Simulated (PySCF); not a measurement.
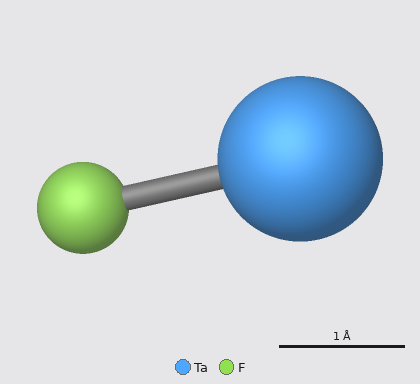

A diatomic species, drawn at its PBE0/cc-pVDZ(-PP) (UKS) bond length. Charge 0, triplet. Singly occupied orbitals: δ↑↑. Program: PySCF 2.14.0; Ta cc-pVDZ-PP with ECP60, F cc-pVDZ; scalar-relativistic core potentials.

Give the equilibrium distance, the harmonic wavenumber and the dissociation energy to ground-configuration atoms with PBE0/cc-pVDZ(-PP) (UKS).

The species is TaF.

| level | r_e (Å) | ω_e (cm⁻¹) | D_e (eV) |
| --- | --- | --- | --- |
| PBE0/cc-pVDZ(-PP) (UKS) | 1.818 | 726 | 6.07 |

The determinant isn't a pure spin state (⟨S²⟩ up to 2.22).
